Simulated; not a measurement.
# Single-point calculation, with input and output: MgCd₂SO₂

MgCd₂SO₂ (12 atoms in the cell), computed with DFT PBE, scalar-relativistic, plane waves, PAW, no spin polarisation.

The structure was made by a generator, so it may or may not be a known phase. Figures and captions count atoms from 1; the log counts them from 0 in places.

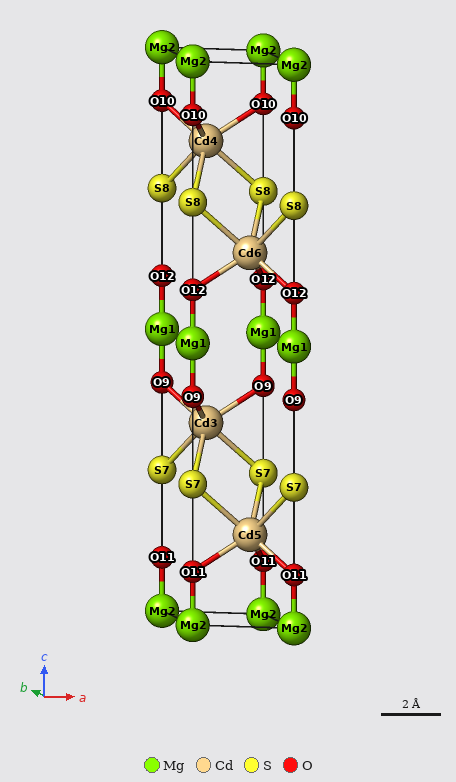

**Figure 1.** The structure (ball-and-stick view of the cell of the calculation, seen slightly off an axis; atoms are numbered from 1 in the order of the input). An atom can appear more than once, as a periodic image. Near neighbours in the periodic cell (some may lie outside the picture): Mg has 2 O at 1.85 Å; Cd has 3 O at 2.38 Å and 3 S at 2.76 Å; S has 6 Cd at 2.76 Å; O has 3 Cd at 2.38 Å and 1 Mg at 1.85 Å.

Results in brief:

```csv
quantity,value
outcome,converged
space group (tolerance 0.01 Å),P-3m1 (164)
electrons treated,136
free energy,−40939.8003 eV
Fermi energy,8.270 eV
gap on the k-point mesh,none (metallic)
pressure,−0.01 GPa
largest force (length of the vector),0.058 eV/Å
hardware,"1 thread of Intel Xeon @ 2.50GHz (Skylake/Cascade Lake), 189 GiB of memory available, shared host"
wall time,13 s
peak memory,0.51 GiB
```

The input:
```yaml
crystal:
  lattice:
    - [3.5599006996, 0.0, 0.0]
    - [-1.7799503498, 3.0829644408, 0.0]
    - [0.0, 0.0, 19.5220140079]
  atoms:
    - { symbol: Mg, position: [0.0, 0.0, 0.5] }
    - { symbol: Mg, position: [0.0, 0.0, 1.0] }
    - { symbol: Cd, position: [0.3333333333, 0.6666666667, 0.3441811743] }
    - { symbol: Cd, position: [0.3333333333, 0.6666666667, 0.8441811743] }
    - { symbol: Cd, position: [0.6666666667, 0.3333333333, 0.1558188257] }
    - { symbol: Cd, position: [0.6666666667, 0.3333333333, 0.6558188257] }
    - { symbol: S, position: [0.0, 0.0, 0.25] }
    - { symbol: S, position: [0.0, 1.0, 0.75] }
    - { symbol: O, position: [0.0, 0.0, 0.4053155353] }
    - { symbol: O, position: [0.0, 0.0, 0.9053155353] }
    - { symbol: O, position: [0.0, 0.0, 0.0946844647] }
    - { symbol: O, position: [0.0, 0.0, 0.5946844647] }
basis:
  ecutwfc: 420
kpoints:
  mp_grid: { grid: [6, 6, 1] }
hamiltonian:
  xc: pbe
scf:
  occupations: { method: gaussian, width: 0.2 }
  lower_state_search: "off"
output:
  forces: true
  stress: true
  eigenvalues: true
```

Launched with:
```bash
dft run input.yaml --threads 1 --pin off --max-ram 2560MiB --backend cpu --events-out ev --progress --plain --runs-dir out
```

What the program printed:
```
Engine: dft, x86_64-unknown-linux-gnu
Pseudopotentials: kind: paw
Pseudopotential: Mg, paw, valence charge 10, recommended cutoff 420 eV (normal), Mg.paw
Pseudopotential: Cd, paw, valence charge 20, recommended cutoff 420 eV (normal), Cd.paw
Pseudopotential: S, paw, valence charge 6, recommended cutoff 420 eV (normal), S.paw
Pseudopotential: O, paw, valence charge 6, recommended cutoff 420 eV (normal), O.paw
Functional definition: PBE
  parameter kappa = 0.804
  parameter beta = 0.06672455060314922
  exchange = pbe_x(kappa = kappa, mu = beta*pi^2/3)
  correlation = pbe_c(beta = beta)
Crystal: 12 atoms, lattice volume = 214.255 Å³
Basis set: ecut = 420 eV, 4127 PW (Γ), exchange–correlation on 48×48×270 points (8 copies of the dense FFT grid, shifted against one another)
Bands: 82, of which v1, the nominal top of the filled ones, is band 68 counted from 1 (67 counted from 0)
Symmetry: 24 space group operations
Space group: P-3m1 (ITA 164), of the structure as read, at distance tolerance 6.0e-5 Å
k-points: 7 of 36
Non-local potential: Mg, projectors of the file, l = 0: 3, l = 1: 2, l = 2: 1
Non-local potential: Cd, projectors of the file, l = 0: 3, l = 1: 2, l = 2: 2, l = 3: 1
Non-local potential: S, projectors of the file, l = 0: 2, l = 1: 2, l = 2: 2
Non-local potential: O, projectors of the file, l = 0: 2, l = 1: 2, l = 2: 1
PAW form: soft (Blöchl's): semilocal exchange-correlation on the pseudo side does not see the compensation charge
PAW one-centre angular grid: Mg, 110 points (default); XC on 64 Gauss nodes
PAW one-centre angular grid: Cd, 590 points (default); XC on 64 Gauss nodes
PAW one-centre angular grid: S, 110 points (default); XC on 64 Gauss nodes
PAW one-centre angular grid: O, 110 points (default); XC on 64 Gauss nodes
Initial density: superposition of atomic densities (neutral atoms: chi_scale 0, normalization atom), corrected by the library's trained network
Initial wavefunctions: pseudopotential atomic-orbital guess
Functional: x = pbe(κ = 0.804, μ = 0.2195149727645171), c = pbe(β = 0.06672455060314922)
SCF iter   1: F=—  HF=-40939.811584 eV  |F-HF|=—  |Δ(HF+E_count)|=         —  Δρ=4.25e-3  dr2=1.53e-1  ethr=1.77e-3  ⟨swp⟩=6.3  Hψ=2064  notcnv=0  defer=2
preconditioner: auto → LDOS  [metal: Δε(μ)=0.108 eV  Ē_g=11.298 eV  σ=0.200 eV  W_gap=0.28  n_scr=68 (ndim 8)  ℏωp=23.8 eV  f_vac=0.035  D(μ)=2.98/eV (n_scr^D=8)  β→1.0]
SCF iter   2: F=—  HF=-40939.805507 eV  |F-HF|=—  |Δ(HF+E_count)|=   6.08e-3  Δρ=2.78e-3  dr2=3.18e-2  ethr=1.13e-4  ⟨swp⟩=2.1  Hψ=923  notcnv=0  defer=2
SCF iter   3: F=—  HF=-40939.800401 eV  |F-HF|=—  |Δ(HF+E_count)|=   5.11e-3  Δρ=9.94e-4  dr2=1.90e-3  ethr=2.34e-5  ⟨swp⟩=2.0  Hψ=785  notcnv=0
automatic band count: iteration 3 solves 79 bands in place of 82: the levels show a gap, and the empty bands left out lie too high to hold charge; the band table lists the bands solved (type scf.n_extra_bands for more)
SCF iter   4: F=—  HF=-40939.800248 eV  |F-HF|=—  |Δ(HF+E_count)|=   1.53e-4  Δρ=4.53e-4  dr2=4.60e-4  ethr=1.40e-6  ⟨swp⟩=2.0  Hψ=823  notcnv=0
SCF iter   5: F=—  HF=-40939.800185 eV  |F-HF|=—  |Δ(HF+E_count)|=   6.28e-5  Δρ=6.08e-5  dr2=1.12e-5  ethr=3.38e-7  ⟨swp⟩=2.1  Hψ=819  notcnv=0
SCF iter   6: F=—  HF=-40939.800315 eV  |F-HF|=—  |Δ(HF+E_count)|=   1.30e-4  Δρ=1.72e-5  dr2=8.93e-7  ethr=8.21e-9  ⟨swp⟩=2.0  Hψ=803  notcnv=0
SCF iter   7: F=-40939.800315 eV  HF=-40939.800315 eV  |F-HF|=9.77e-9  |Δ(HF+E_count)|=   6.19e-7  Δρ=5.20e-6  dr2=5.50e-8  ethr=7.35e-11  ⟨swp⟩=9.9  Hψ=2343  notcnv=0
SCF 1 converged in 7 iterations: F = -40939.800315 eV  dr2 = 5.50e-8
  greatest PAW one-centre occupation: 1.000 electrons in one spin orbital (limit 2), on the Mg atom at site 1 (counted from 0), in its partial waves of l = 1
```

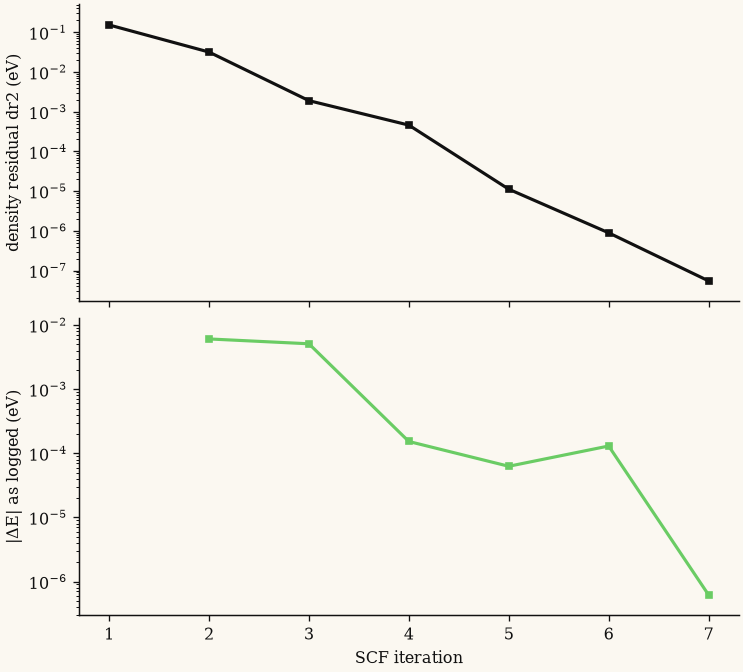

**Figure 2.** Convergence of the self-consistent field: density residual dr2 and size of the energy change against the SCF iteration. The residual falls at every step.

```
SCF converged after 7 iterations
Free energy (F): -40939.800315 eV
Harris-Foulkes:  -40939.800315 eV  (|F-HF|=9.77e-9)
Internal energy: -40939.748276 eV  (E = F + TS)
E sigma→0 (E₀):  -40939.774296 eV
Entropy (-TS):   -0.052040 eV (-4.337 meV/atom)
Fermi energy:    8.269765 eV
--- Per-component energies (eV) ---
  E_band       = -2586.474354
  E_kinetic    = 3076.658667
  E_local      = -19897.710857  (includes V_loc(G=0)·N_el)
  E_nonlocal   = 580.913868
  E_hartree    = 8767.405117
  E_xc         = -1250.432468
  E_vxc        = -1507.547344  (∫ρ·V_xc dr)
  E_paw        = -18753.427053  (= ΣΔE_a)
  E_vpaw       = -2373.583804  (= ΣTr[D̂ρ^β])
  E_aug_tail   = 0.009621  (compensation charges beyond the density's cutoff)
  E_ewald      = -13463.165172
  E_smearing   = -0.052040  (= −TS)
  E_closure    = 0.000000  (closes the sum)
  Σ components = -40939.800315   (vs F -40939.800315, Δ=0.00e0)
--- Forces (eV/Å), atoms counted from 1 ---
  atom   1  Mg    -0.00000000     0.00000000    -0.00000000
  atom   2  Mg    -0.00000000    -0.00000000    -0.00000000
  atom   3  Cd     0.00000000     0.00000000     0.05492653
  atom   4  Cd     0.00000000     0.00000000     0.05492653
  atom   5  Cd    -0.00000000     0.00000000    -0.05492653
  atom   6  Cd    -0.00000000     0.00000000    -0.05492653
  atom   7  S      0.00000000     0.00000000     0.00000000
  atom   8  S      0.00000000     0.00000000     0.00000000
  atom   9  O      0.00000000    -0.00000000    -0.05763048
  atom  10  O      0.00000000    -0.00000000    -0.05763048
  atom  11  O      0.00000000     0.00000000     0.05763048
  atom  12  O      0.00000000     0.00000000     0.05763048
  max |Σ_I F_I| component: 6.48e-17 eV/Å
--- Stress (GPa, compression-positive) ---
       -0.090495      -0.000000      -0.000000
       -0.000000      -0.090495       0.000000
       -0.000000       0.000000       0.144048
  P = ⅓ Tr σ = -0.0123 GPa (-0.123 kbar)
--- Band table (eV; the first three rows and the last of 7) ---
  k-point 0: bands = ["-93.2988", "-93.2988", "-93.2988", "-93.2988", "-67.0559", "-67.0559", "-54.3856", "-54.3856", "-54.3856", "-54.3856", "-54.3856", "-54.3856", "-54.3856", "-54.3856", "-54.3626", "-54.3626", "-54.3623", "-54.3623", "-33.9061", "-33.9061", "-33.9061", "-33.9061", "-33.6396", "-33.6396", "-9.2241", "-9.2162", "-9.0858", "-9.0771", "-4.3573", "-4.3533", "0.3385", "0.3934", "0.3940", "0.4401", "0.4518", "0.4518", "0.4518", "0.4518", "0.4660", "0.4660", "0.4660", "0.4660", "0.7381", "0.7381", "0.7382", "0.7382", "0.7629", "0.7629", "0.7631", "0.7631", "2.8867", "3.0692", "3.9761", "4.8979", "4.9185", "6.2793", "6.5343", "6.5343", "6.5363", "6.5363", "6.5531", "6.5531", "6.5551", "6.5551", "6.7449", "7.8922", "8.4364", "8.4364", "8.4365", "8.4365", "8.8687", "10.3272", "10.3773", "11.9183", "13.1497", "14.4942", "15.6457", "16.6973", "16.8193"]
  k-point 1: bands = ["-93.2988", "-93.2988", "-93.2988", "-93.2988", "-67.0558", "-67.0558", "-54.3867", "-54.3867", "-54.3867", "-54.3867", "-54.3859", "-54.3859", "-54.3859", "-54.3859", "-54.3624", "-54.3624", "-54.3622", "-54.3622", "-33.9077", "-33.9077", "-33.9065", "-33.9065", "-33.6394", "-33.6394", "-9.1742", "-9.1680", "-9.0393", "-9.0324", "-4.1765", "-4.1733", "0.3585", "0.3669", "0.4098", "0.4105", "0.5181", "0.5181", "0.5489", "0.5489", "0.5555", "0.5555", "0.5638", "0.5672", "0.6850", "0.6851", "0.6914", "0.6960", "0.7665", "0.7666", "0.7938", "0.7981", "3.1066", "3.2897", "4.1393", "4.7818", "4.9672", "5.3122", "5.9421", "5.9550", "6.1312", "6.3999", "6.4185", "6.4338", "6.4532", "6.4543", "7.0592", "7.0701", "8.0067", "8.2244", "8.2253", "8.5028", "10.0027", "10.9831", "11.0986", "11.9486", "14.1463", "14.5111", "15.3572", "15.4086", "15.7581"]
  k-point 2: bands = ["-93.2987", "-93.2987", "-93.2987", "-93.2987", "-67.0557", "-67.0557", "-54.3890", "-54.3890", "-54.3889", "-54.3889", "-54.3865", "-54.3865", "-54.3865", "-54.3865", "-54.3622", "-54.3621", "-54.3620", "-54.3620", "-33.9110", "-33.9110", "-33.9074", "-33.9074", "-33.6390", "-33.6390", "-9.0742", "-9.0708", "-8.9463", "-8.9425", "-3.7668", "-3.7649", "0.2753", "0.2878", "0.3925", "0.4166", "0.5668", "0.5675", "0.5914", "0.6047", "0.6494", "0.6501", "0.7241", "0.7269", "0.8005", "0.8012", "0.8013", "0.8054", "0.8454", "0.8454", "0.9337", "0.9421", "3.6424", "3.7975", "3.9749", "4.0770", "4.5202", "4.6420", "5.0895", "5.4263", "5.4669", "5.5052", "6.0737", "6.1107", "6.1960", "6.2373", "6.5757", "6.9610", "7.9138", "7.9192", "9.1491", "9.2993", "10.9938", "11.0650", "11.5701", "11.7212", "13.0306", "13.1495", "13.8867", "14.1298", "14.1918"]
  k-point 6: bands = ["-93.2986", "-93.2986", "-93.2986", "-93.2986", "-67.0555", "-67.0555", "-54.3889", "-54.3889", "-54.3888", "-54.3888", "-54.3887", "-54.3887", "-54.3887", "-54.3887", "-54.3619", "-54.3619", "-54.3619", "-54.3619", "-33.9107", "-33.9107", "-33.9107", "-33.9107", "-33.6387", "-33.6387", "-9.0003", "-8.9983", "-8.8778", "-8.8756", "-3.4144", "-3.4131", "0.3561", "0.3561", "0.3581", "0.3581", "0.4213", "0.4273", "0.7429", "0.7429", "0.7442", "0.7442", "0.8104", "0.8104", "0.8118", "0.8118", "0.8206", "0.8514", "0.8845", "0.9128", "1.2964", "1.2990", "4.0523", "4.0523", "4.1163", "4.1163", "4.6385", "4.6832", "4.6832", "4.8414", "4.8414", "4.9989", "5.0546", "5.5625", "5.8626", "5.8626", "5.9911", "5.9911", "7.3469", "7.5483", "10.9281", "10.9281", "11.2001", "11.2001", "11.6641", "11.6641", "11.8650", "11.8650", "13.8080", "14.1479", "14.2664"]
```

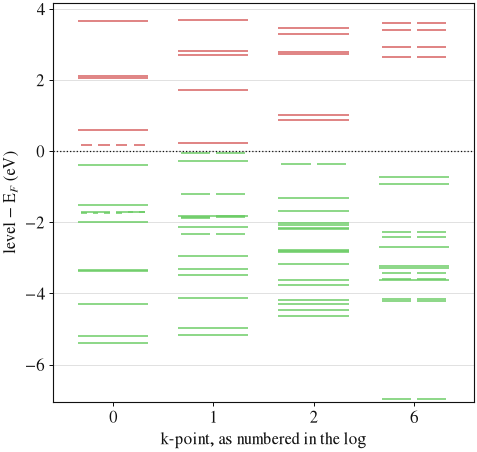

**Figure 3.** Kohn–Sham levels near the Fermi level (dotted) at the few k-points that the log prints; levels within 0.02 eV of each other stand side by side. The system is metallic on the full mesh.
